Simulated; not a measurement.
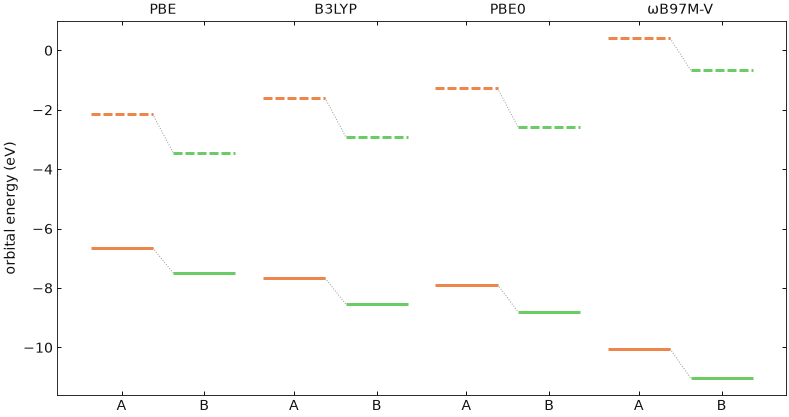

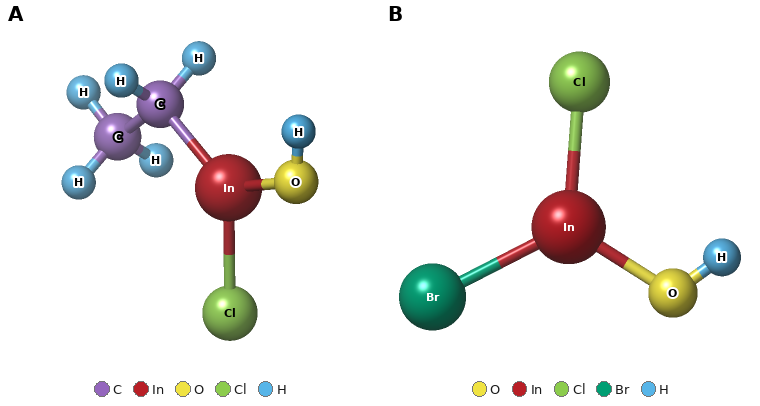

One change: A, C₂H₆ClInO (SMILES C[CH2][In]([OH])[Cl]), becomes B, InHOBrCl (SMILES [OH][In]([Cl])[Br]). C₂H₅ on In is replaced by Br. HOMO (solid) and LUMO (dashed) computed in def2-TZVPP at PBE0-D4/def2-TZVP geometries, both minima by their frequencies, gas phase. Empty levels above zero depend strongly on the basis.

**What does the change do to HOMO and LUMO?**

PBE: the HOMO falls by 0.85 eV, the LUMO falls by 1.31 eV, and the separation goes from 4.50 to 4.04 eV. B3LYP: the HOMO falls by 0.87 eV, the LUMO falls by 1.31 eV, and the separation goes from 6.07 to 5.63 eV. PBE0: the HOMO falls by 0.92 eV, the LUMO falls by 1.32 eV, and the separation goes from 6.61 to 6.22 eV. ωB97M-V: the HOMO falls by 0.99 eV, the LUMO falls by 1.07 eV, and the separation goes from 10.45 to 10.37 eV.

**Do the functionals agree on the effect?**

They agree on the direction for both levels; the HOMO shift lies between −0.99 and −0.85 eV and the LUMO shift between −1.32 and −1.07 eV, while the separations themselves differ by up to 6.3 eV between functionals.

Known limits of this run: core potentials past krypton; spin-orbit coupling is left out, and with In it can shift these values; one conformer of each flexible molecule.
